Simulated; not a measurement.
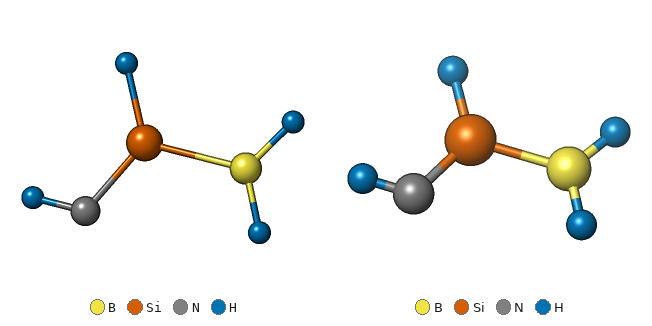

Two views of one molecule.

Computed geometry: PBE-D4/def2-SVP optimisation. No frequency run is at hand to confirm it as a minimum.

Question: Give the formula.

Answer: BH₄NSi, 7 atoms: 1 boron, 4 hydrogen, 1 nitrogen and 1 silicon.

Question: How many bonds of each kind are drawn?

Answer: 2 B–H, 1 B–Si, 1 N–Si, 1 Si–H, 1 N–H. Sticks follow a distance rule.

The run behind this (7 atoms in its input) needed 7.5 s of wall time on 2 threads of Arm Neoverse V2. The host was shared, so the time is rough. The program was a development build.
